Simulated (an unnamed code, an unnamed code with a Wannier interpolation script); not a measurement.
# From a coarse GW mesh to bands everywhere: PtS2 (1T monolayer)

Aim: the G0W0 bands of PtS2 (1T monolayer) along the symmetry lines, with the gap off the mesh.

Program: the unnamed code. Level of theory: PBEsol, Wannier functions and G0W0, plane waves, PAW. Results are calculated unless marked as measured.

### 1. The starting structure

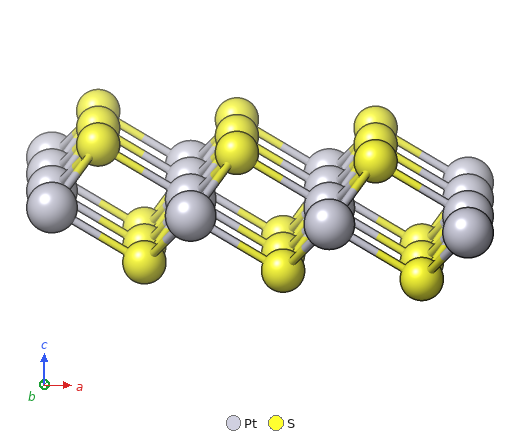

Start, viewed nearly edge on; platinum light grey, sulfur yellow. 3×3×1 cells are drawn. Some periodic images of atoms are drawn too.

The cell holds 3 atoms: 1 Pt and 2 S. Cell: a = 3.538 Å, b = 3.538 Å, c = 28.100 Å, α = 90.0°, β = 90.0°, γ = 120.0°. Vacuum lies along c.

The structure was relaxed with PBEsol. The structure was generated from a model, not taken from a measurement. The runs that relaxed it are not among those shown. Spin-orbit coupling is left out unless a step names it. The default PAW set here is soft_2. Its files were made with PBE. The Coulomb interaction is cut off across the vacuum.

### 2. PBEsol bands

The cheap functional maps the bands first; the places of the edges decide which points the dearer methods must see.

This step: DFT, PBEsol, plane waves, PAW.

Input file input.yaml:

```yaml
crystal:
  lattice:
    - [3.5376757143, 0.0, 0.0]
    - [-1.7688378572, 3.063717039, 0.0]
    - [0.0, 0.0, 28.1]
  atoms:
    - { symbol: Pt, position: [0.0, 0.0, 0.5] }
    - { symbol: S, position: [0.3333333333, 0.6666666667, 0.5432417435] }
    - { symbol: S, position: [0.6666666667, 0.3333333333, 0.4567582565] }
  periodic: [true, true, false]
kpoints:
  mp_grid: { grid: [12, 12, 1] }
  band_path:
    path:
      - [0, 0, 0]
      - [0.5, 0, 0]
      - [0.3333333333333, 0.3333333333333, 0]
      - [0, 0, 0]
    npoints: 10
hamiltonian:
  xc: pbesol
scf:
  occupations: { method: fermi_dirac, width: 0.02 }
  n_extra_bands: 149
output:
  eigenvalues: true
  forces: true
  stress: true
  fatbands: true
  write_density: true
  write_potential: true
  elf: true
  volumetric_format: npy
```

Launch:

```bash
$ dft run input.yaml --threads 12 --pin off --max-ram 27648MiB --backend cpu --events-out ev --progress --plain --runs-dir out
```

Numbers of over 12 decimals in the logs are rounded to 6 here.

The log of the run:

```text
scf.n_extra_bands = 149 over 15 filled bands (N_el = 30.0): the run solves 164 bands
Engine: dft, x86_64-unknown-linux-gnu
Pseudopotentials: kind: paw
Pseudopotential: Pt, paw, valence charge 18, recommended cutoff 420 eV (normal), Pt.paw
Pseudopotential: S, paw, valence charge 6, recommended cutoff 420 eV (normal), S.paw
Functional definition: PBEsol
  exchange = pbesol_x
  correlation = pbesol_c
Crystal: 3 atoms, lattice volume = 304.560 Å³
Basis set: ecut = 420 eV, 5919 PW (Γ), exchange–correlation on 48×48×384 points (8 copies of the dense FFT grid, shifted against one another)
Bands: 164, of which v1, the nominal top of the filled ones, is band 15 counted from 1 (14 counted from 0)
Symmetry: 12 space group operations
Space group: P-3m1 (ITA 164), of the structure as read, at distance tolerance 6.7e-5 Å
k-points: 19 of 144
Non-local potential: Pt, projectors of the file, l = 0: 3, l = 1: 2, l = 2: 2, l = 3: 1
Non-local potential: S, projectors of the file, l = 0: 2, l = 1: 2, l = 2: 2
PAW form: soft (Blöchl's): semilocal exchange-correlation on the pseudo side does not see the compensation charge
PAW frozen core: Pt, regenerated for the run's functional, and the local potential with it (the file was generated under x = pbe(κ = 0.804, μ = 0.219515), c = pbe(β = 0.066725))
PAW frozen core: S, regenerated for the run's functional, and the local potential with it (the file was generated under x = pbe(κ = 0.804, μ = 0.219515), c = pbe(β = 0.066725))
PAW one-centre angular grid: Pt, 590 points (default); XC on 64 Gauss nodes
PAW one-centre angular grid: S, 110 points (default); XC on 64 Gauss nodes
Initial density: superposition of atomic densities (neutral atoms: chi_scale 0, normalization atom), corrected by the library's trained network
Initial wavefunctions: pseudopotential atomic-orbital guess
Functional: x = pbesol(κ = 0.804, μ = 0.123457), c = pbesol(β = 0.046)
SCF iter   1: F=—  HF=-14154.822557 eV  |F-HF|=—  |Δ(HF+E_count)|=         —  Δρ=1.96e-3  dr2=2.03e-2  ethr=1.77e-3  ⟨swp⟩=7.2  Hψ=18949  notcnv=0  defer=2212
preconditioner: auto → none  [insulator: Δε(μ)=1.757 eV  Ē_g=31.393 eV  σ=0.020 eV  W_gap=1.00  n_scr=16 (ndim 8)  ℏωp=10.0 eV  f_vac=0.779  D(μ)=0.00/eV (n_scr^D=0)  ε∞_Penn≈1.1]
SCF iter   2: F=—  HF=-14154.822014 eV  |F-HF|=—  |Δ(HF+E_count)|=   5.43e-4  Δρ=2.00e-3  dr2=2.21e-2  ethr=6.75e-5  ⟨swp⟩=3.5  Hψ=4097  notcnv=0  defer=2715
SCF iter   3: F=—  HF=-14154.818476 eV  |F-HF|=—  |Δ(HF+E_count)|=   3.54e-3  Δρ=7.20e-4  dr2=2.29e-3  ethr=6.75e-5  ⟨swp⟩=2.5  Hψ=717  notcnv=0  defer=2715
SCF iter   4: F=—  HF=-14154.818365 eV  |F-HF|=—  |Δ(HF+E_count)|=   1.11e-4  Δρ=2.19e-4  dr2=9.99e-5  ethr=7.65e-6  ⟨swp⟩=3.2  Hψ=850  notcnv=0  defer=2715
SCF iter   5: F=—  HF=-14154.818498 eV  |F-HF|=—  |Δ(HF+E_count)|=   1.33e-4  Δρ=4.75e-5  dr2=3.94e-6  ethr=3.33e-7  ⟨swp⟩=2.6  Hψ=2194  notcnv=0  defer=2715
SCF iter   6: F=—  HF=-14154.818503 eV  |F-HF|=—  |Δ(HF+E_count)|=   5.58e-6  Δρ=1.02e-5  dr2=1.94e-7  ethr=1.31e-8  ⟨swp⟩=3.3  Hψ=1279  notcnv=0  defer=2715
SCF iter   7: F=-14154.818503 eV  HF=-14154.818503 eV  |F-HF|=4.92e-9  |Δ(HF+E_count)|=   9.89e-8  Δρ=2.56e-6  dr2=2.10e-8  ethr=3.33e-10  ⟨swp⟩=37.9  Hψ=49209  notcnv=0
SCF 1 converged in 7 iterations: F = -14154.818503 eV  dr2 = 2.10e-8
[...]
NSCF: frozen V_eff on 31 k-points
WARN: The output density's exchange-correlation potential varies sharply where the density is thin. Do not read a vacuum level from v_tot or v_xc, or from such a field of the output density. On a cell that repeats whose density bears no net charge and no dipole along the vacuum's axis use v_es (v_loc + v_h of the components); under efield.dipole_correction with no amplitude use v_es + v_field, which holds any externa [...]
SCF converged after 7 iterations
Free energy (F): -14154.818503 eV
Harris-Foulkes:  -14154.818503 eV  (|F-HF|=4.92e-9)
Internal energy: -14154.818503 eV  (E = F + TS)
E sigma→0 (E₀):  -14154.818503 eV
Fermi energy:    -5.453006 eV
--- Per-component energies (eV) ---
  E_band       = -810.920304
  E_kinetic    = 850.374229
  E_local      = -47274.698445  (includes V_loc(G=0)·N_el)
  E_nonlocal   = 258.606143
  E_hartree    = 23065.962544
  E_xc         = -452.278489
  E_vxc        = -476.710644  (∫ρ·V_xc dr)
  E_paw        = -10484.042876  (= ΣΔE_a)
  E_vpaw       = -300.426198  (= ΣTr[D̂ρ^β])
  E_aug_tail   = 0.000181  (compensation charges beyond the density's cutoff)
  E_ewald      = 19880.847331
  E_core_change = 0.410880  (= ΣΔE_core)
  E_smearing   = -0.000000  (= −TS)
  E_closure    = -0.000000  (closes the sum)
  Σ components = -14154.818503   (vs F -14154.818503, Δ=0.00e0)
--- Forces (eV/Å), atoms counted from 1 ---
  atom   1  Pt    -0.00000000    -0.00000000     0.00000000
  atom   2  S     -0.00000000     0.00000000     0.00777176
  atom   3  S      0.00000000    -0.00000000    -0.00777176
  max |Σ_I F_I| component: 4.63e-18 eV/Å
--- 2D stress c σ (N/m, compression-positive) ---
       -0.039475       0.000000       0.000000
        0.000000      -0.039475       0.000000
        0.000000       0.000000       0.000000
  P = ½ c Tr σ = -0.0395 N/m
--- Band table (eV; the first three rows and the last of 19) ---
  k-point 0: bands = [... 11 lower, -7.1430, -7.0706, -6.6420, -6.6420, -3.0320, -3.0320, -0.8463 (-0.8468°), -0.6579 (-0.6584°), ... 145 higher]
  k-point 1: bands = [... 11 lower, -7.5664, -6.9263, -6.5984, -6.4456, -3.4939, -3.1606, -0.6362 (-0.6370°), -0.3999 (-0.4020°), ... 145 higher]
  k-point 2: bands = [... 11 lower, -8.1256, -6.6294, -6.5790, -6.3798, -4.2856, -3.3977, -0.1499 (-0.1517°), 0.0108 (0.0067°), ... 145 higher]
  k-point 18: bands = [... 11 lower, -8.9536, -8.7036, -7.0952, -7.0952, -4.1725, -4.1725, 0.6113, 2.6438, ... 145 higher]
  ° read free of the cell's end (the report's vacuum.weakly_bound_levels)
```

Elapsed: 15 s, on 12 threads of Intel Xeon 6975P-C (Granite Rapids), shared host; peak memory 2.6 GiB; 2.7 min of CPU time.

This step gave:

```
filled bands         : 15
gap                  : 1.782 eV
valence top at       : k = (0.167, 0.167, 0.000)
conduction bottom at : k = (0.000, 0.250, 0.000)
least direct gap     : 1.937 eV
```

The gap is indirect, with the least direct gap 0.15 eV higher.

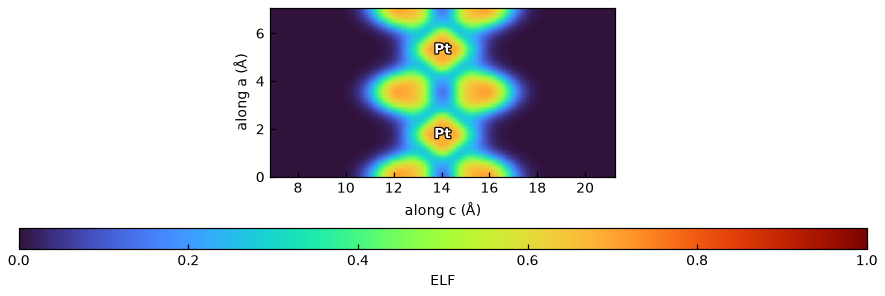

ELF in the ca plane at fractional y = 0.000, with atoms of Pt within 0.2 Å of it. It is the smooth field of the valence electrons, not physical close to the nuclei. The map starts off the cell's origin, so that atoms lie inside it. The far vacuum is left out of the map.

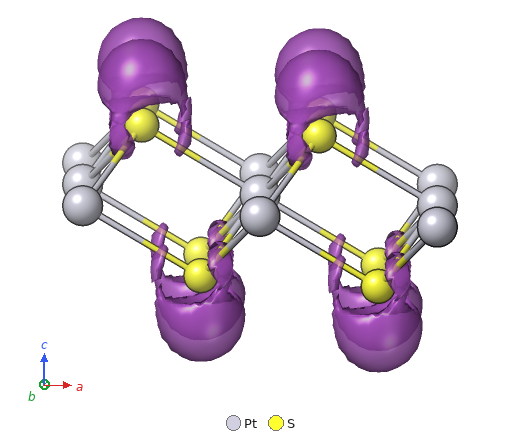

Surface of ELF = 0.85. 2×2×1 cells are drawn.

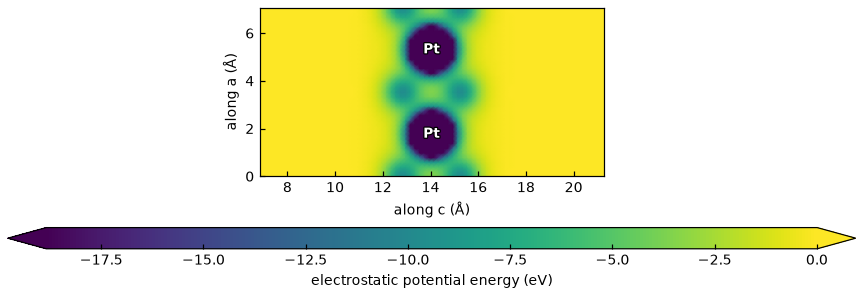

Electrostatic potential energy in the ca plane at fractional y = 0.000, with atoms of Pt within 0.2 Å of it. With pseudopotentials it is smooth inside the atoms' cores, unlike the true potential. The map starts off the cell's origin, so that atoms lie inside it. The far vacuum is left out of the map.

### 3. Wannier functions (Pt:5d S:3p) on 24×24×1

Localised functions give a small Hamiltonian that interpolates between mesh points at no cost.

This step: maximally localised Wannier functions, PBEsol, plane waves, PAW.

input.yaml, the sections that differ from step 2:

```yaml
kpoints:
  mp_grid: { grid: [12, 12, 1] }
scf:
  occupations: { method: fixed }
  n_extra_bands: 149
output:
  wannier:
    kmesh: [24, 24, 1]
    projections: [{ species: Pt, l: d, shell: 5 }, { species: S, l: p, shell: 3 }]
    minimise: true
    write_hr: true
    seedname: w
    conv_tol: 1.0e-07
    max_iter: 4000
    disentanglement:
      window: [-13.1, -1.07]
      frozen_window: [-13.1, -4.07]
      conv_tol: 1.0e-08
# crystal, hamiltonian: as in step 2
```

The log of the run:

```text
[...]
Crystal: 3 atoms, lattice volume = 304.560 Å³
Basis set: ecut = 420 eV, 5919 PW (Γ)
Bands: 164, of which v1, the nominal top of the filled ones, is band 15 counted from 1 (14 counted from 0)
Symmetry: 12 space group operations
[...]
k-points: 19 of 144
[...]
SCF iter   1: F=—  HF=-14154.822618 eV  |F-HF|=—  |Δ(HF+E_count)|=         —  Δρ=1.97e-3  dr2=2.05e-2  ethr=1.77e-3  ⟨swp⟩=5.1  Hψ=11246  notcnv=0  defer=2787
[...]
SCF iter   7: F=-14154.818583 eV  HF=-14154.818583 eV  |F-HF|=1.64e-8  |Δ(HF+E_count)|=   4.76e-8  Δρ=2.78e-6  dr2=2.74e-8  ethr=3.33e-10  ⟨swp⟩=27.2  Hψ=51211  notcnv=0
SCF 1 converged in 7 iterations: F = -14154.818583 eV  dr2 = 2.74e-8
[...]
NSCF: frozen V_eff on 64 k-points
the Wannier pass solved 64 of the 576 points of its mesh, and has the states at the others by symmetry: states obtained by the crystal's operations at points that were solved too leave a residual of 6.10e-13 eV (read by the count's bands and the next), within 1.11e-5 eV
SCF converged after 7 iterations
Free energy (F): -14154.818583 eV
[...]
Internal energy: -14154.818583 eV  (E = F + TS)
E sigma→0 (E₀):  -14154.818583 eV
Fermi energy:    -6.348494 eV
[...]
--- Band table (eV; the first three rows and the last of 19) ---
  k-point 0: bands = [... 11 lower, -7.1430, -7.0706, -6.6420, -6.6420, -3.0320, -3.0320, -0.8466 (-0.8471°), -0.6583 (-0.6590°), ... 145 higher]
  k-point 1: bands = [... 11 lower, -7.5664, -6.9263, -6.5984, -6.4456, -3.4939, -3.1606, -0.6369 (-0.6377°), -0.4017 (-0.4040°), ... 145 higher]
  k-point 2: bands = [... 11 lower, -8.1256, -6.6294, -6.5790, -6.3798, -4.2856, -3.3977, -0.1514 (-0.1534°), 0.0075 (0.0029°), ... 145 higher]
  k-point 18: bands = [... 11 lower, -8.9536, -8.7036, -7.0952, -7.0952, -4.1725, -4.1725, 0.6113, 2.6438, ... 145 higher]
  ° read free of the cell's end (the report's vacuum.weakly_bound_levels)
  °? not known for the slab's own: over its row's bound_up_to_ev there, or no deeper under its free states than its continued_xc_part_ev in size
Wannier search: line search 1 of at most 4000: gauge-dependent spread (as the search counts it) 0.8184579 Å², largest recent change 2.5e-1 Å² and fall left 1.2e-5 Å² against conv_tol 1.0e-7 Å², 0 stops escaped
```

Run time: 46 s. Hardware: 12 threads; peak memory 10 GiB.

w.win, one line in 2:

```text
! dft wannier90 interface
! states of the run's bands (counted from 1): 1-17
num_wann  = 11
conv_tol = 1e-7
dis_win_min = -13.1
dis_froz_min = -13.1
dis_num_iter = 10000
guiding_centres = true
write_hr = true
begin unit_cell_cart
       3.5376757143374933   2.8867449991403772e-11                      0.0
                      0.0                      0.0                     28.1

Pt                       0.0                      0.0                      0.5
S         0.6666666666666666       0.3333333333333333             0.4567582565
```

Numbers from this step:

| Quantity | Value |
| --- | --- |
| gauge-invariant spread | 16.77 Å² |
| diagonal spread | 0.006944 Å² |
| off-diagonal spread | 0.8108 Å² |
| total spread | 17.59 Å² |
| least projectability | 0.5448 |
| localisation steps | 12 |
| disentanglement steps | 3 |
| r.m.s. interpolation error | 4.88e-6 eV |
| r.m.s. error near the gap | 5.20e-6 eV |

Near the gap the model misses directly solved bands by 0.0 meV r.m.s. and by 0 meV at most in the window tested. This tests the starting bands, not the corrections carried with them.

Wannier functions, by row:

```
function  x (Å)  y (Å)  z (Å)  spread (Å²)  nearest atom  distance (Å)
       1      0      0  14.05        1.045           Pt1             0
       2      0      0  14.05        1.496           Pt1             0
       3      0      0  14.05        1.494           Pt1             0
       4      0      0  14.05        1.174           Pt1             0
       5      0      0  14.05        1.174           Pt1             0
       6      0  2.044  15.36        1.684            S2         0.099
       7      0  2.102  15.16         1.96            S2         0.123
       8      0  1.981  15.16         1.96            S2         0.124
       9  1.769   1.02  12.74        1.684            S3         0.099
      10  1.769  0.962  12.94         1.96            S3         0.123
      11  1.769  1.083  12.94         1.96            S3         0.124
```

Frozen up to 2.28 eV; above it the model need not follow the bands. The electronic bands at the labelled points (eV, zero at the valence-band top):

```
point  band 12  band 13  band 14  band 15  band 16  band 17
    Γ    -0.79    -0.72    -0.29    -0.29     3.32     3.32
    M    -2.22    -2.12    -1.75    -1.44     2.91     3.08
    K    -2.61    -2.36    -0.75    -0.75     2.18     2.18
    Γ    -0.79    -0.72    -0.29    -0.29     3.32     3.32
```

The same for Kohn-Sham, solved directly:

```
point  band 12  band 13  band 14  band 15  band 16  band 17
    Γ    -0.79    -0.72    -0.29    -0.29     3.32     3.32
    M    -2.22    -2.12    -1.75    -1.44     2.91     3.08
    K    -2.61    -2.36    -0.75    -0.75     2.18     2.18
    Γ    -0.79    -0.72    -0.29    -0.29     3.32     3.32
```

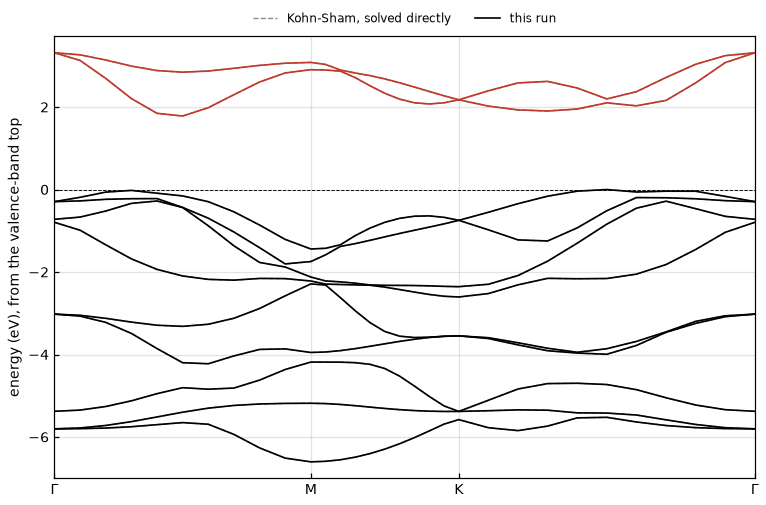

Electronic bands along the path; lines of filled and empty bands in two colours; dashed: Kohn-Sham, solved directly.

### 4. G0W0 at every point of the mesh: 12×12×1 mesh, 494 empty bands, screening to 80 eV

G0W0 replaces the xc potential by the self-energy, built once from these orbitals. Only a window of levels is corrected, while the sums run over the empty bands that the input names.

This step: G0W0 on PBEsol, plane waves, PAW.

input.yaml, the sections that differ from step 3:

```yaml
scf:
  occupations: { method: fixed }
gw:
  n_empty_bands: 494
  ecut_chi: 80.0
  qp_bands: [v9, c2]
  screening: { model: contour_deformation }
# crystal, kpoints, hamiltonian: as in step 3
# output: removed
```

The log of the run:

```text
[...]
Crystal: 3 atoms, lattice volume = 304.560 Å³
Basis set: ecut = 420 eV, 5919 PW (Γ)
Bands: 19, of which v1, the nominal top of the filled ones, is band 15 counted from 1 (14 counted from 0)
Symmetry: 12 space group operations
[...]
k-points: 19 of 144
[...]
SCF iter   1: F=—  HF=-14154.821333 eV  |F-HF|=—  |Δ(HF+E_count)|=         —  Δρ=2.03e-3  dr2=2.25e-2  ethr=1.77e-3  ⟨swp⟩=7.9  Hψ=2364  notcnv=0  defer=38
[...]
SCF iter   7: F=-14154.818583 eV  HF=-14154.818583 eV  |F-HF|=1.18e-8  |Δ(HF+E_count)|=   1.84e-8  Δρ=2.22e-6  dr2=2.04e-8  ethr=3.33e-10  ⟨swp⟩=15.9  Hψ=2474  notcnv=0
SCF 1 converged in 7 iterations: F = -14154.818583 eV  dr2 = 2.04e-8
[...]
G₀W₀ screening: q 1/19
[... further progress lines ...]
SCF converged after 7 iterations
Free energy (F): -14154.818583 eV
[...]
Internal energy: -14154.818583 eV  (E = F + TS)
E sigma→0 (E₀):  -14154.818583 eV
Fermi energy:    -6.348509 eV
[...]
--- Band table (eV; the first three rows and the last of 19) ---
  k-point 0: bands = [... 11 lower, -7.1430, -7.0706, -6.6420, -6.6420, -3.0320, -3.0320, -0.8466, -0.6584]
  k-point 1: bands = [... 11 lower, -7.5664, -6.9263, -6.5984, -6.4456, -3.4939, -3.1606, -0.6369, -0.4017]
  k-point 2: bands = [... 11 lower, -8.1256, -6.6294, -6.5790, -6.3799, -4.2856, -3.3977, -0.1515, 0.0075]
  k-point 18: bands = [... 11 lower, -8.9536, -8.7037, -7.0953, -7.0953, -4.1725, -4.1725, 0.6113, 2.6438]
--- G₀W₀: contour deformation, 7 samples at zero and on the imaginary axis and 5 off it, 144 q-points, 494 empty bands' worth ---
  eigenvalues of the whole cell's RPA ε∞ on this k-mesh (on a slab, of 1 + 4πα/V) = 1.1499, 3.5284, 3.5284; static W/v taken at q = 0 is 0.526525
    ik  band        ε_KS         Σx   Σc(E_QP)       V_xc       Z   E_QP_lin       E_QP  E_QP is
     0     7    -12.1510   -25.3288     4.3554   -20.7071  0.6544   -12.4195   -12.4172  root
     0     8    -12.1510   -25.3288     4.3554   -20.7071  0.6544   -12.4195   -12.4172  root
     0     9    -11.7255   -22.9937     5.0597   -17.5203  0.6496   -12.1573   -12.1392  root
     0    10     -9.3695   -29.2480     4.6827   -24.2843  0.6631    -9.6539    -9.6505  root
     0    11     -9.3695   -29.2480     4.6827   -24.2843  0.6631    -9.6539    -9.6505  root
     0    12     -7.1430   -25.1221     3.5001   -21.2590  0.6901    -7.5123    -7.5059  root
     0    13     -7.0706   -16.6160     1.9054   -14.2609  0.6922    -7.5301    -7.5203  root
     0    14     -6.6420   -18.3294     1.5548   -16.4249  0.7161    -6.9956    -6.9917  root
     0    15     -6.6420   -18.3294     1.5548   -16.4249  0.7161    -6.9956    -6.9917  root
     0    16     -3.0320   -16.9099    -3.3085   -20.9387  0.6925    -2.2799    -2.3118  root
     0    17     -3.0320   -16.9099    -3.3085   -20.9387  0.6925    -2.2799    -2.3118  root
     1     7    -12.1382   -24.9915     4.3745   -20.3310  0.6657   -12.4296   -12.4242  root
     1     8    -12.0937   -25.3289     4.3172   -20.7438  0.6596   -12.3645   -12.3617  root
     1     9    -11.6448   -23.0229     5.0209   -17.5836  0.6457   -12.0725   -12.0631  root
[...]
18    13     -8.7037   -17.7285     2.4103   -14.8675  0.6789    -9.1431    -9.1544  root
    18    14     -7.0953   -25.5666     3.4054   -21.7811  0.7030    -7.4811    -7.4753  root
    18    15     -7.0953   -25.5666     3.4054   -21.7811  0.7030    -7.4811    -7.4753  root
    18    16     -4.1725   -16.0910    -3.1858   -19.9966  0.7203    -3.4336    -3.4526  root
    18    17     -4.1725   -16.0910    -3.1858   -19.9966  0.7203    -3.4336    -3.4526  root
```

The job ended after 14 min (12 threads; peak memory 6.8 GiB).

This step gave:

* bands summed: 509
* plane waves in the screening matrix: 527
* q-points in the mesh: 144
* G0W0 gap on the mesh: 2.848 eV
* k of the valence top: 0.1667, 0.1667, 0
* k of the conduction bottom: 0, 0.25, 0
* starting gap on the mesh: 1.782 eV
* Z at the valence top: 0.7146
* Z at the conduction bottom: 0.7338
* least direct G0W0 gap on the computed points: 3.019 eV

The gap on the mesh goes from 1.78 eV to 2.85 eV, a correction of +1.07 eV. Between the two edge states, bare exchange in place of the xc potential would open the gap by 5.93 eV, and correlation takes back 4.86 eV.

(Continued in part 2 of 2.)

[Paths, hosts, dates, memory and timing lines, banners, echoed tables and standing remarks are left out of the program output.]

[Logs are printed without paths, hosts, clocks, repeated set-up lines and the standing remarks that a program may print on its own settings, such as how far it seeks lower states.]

[Runs of the session that timed out or met a known fault of the program may be left out.]

[Hosts, paths, dates, database ids (printed as entryN), source tags and the programs' standing remarks are cut or masked in the printed files.]
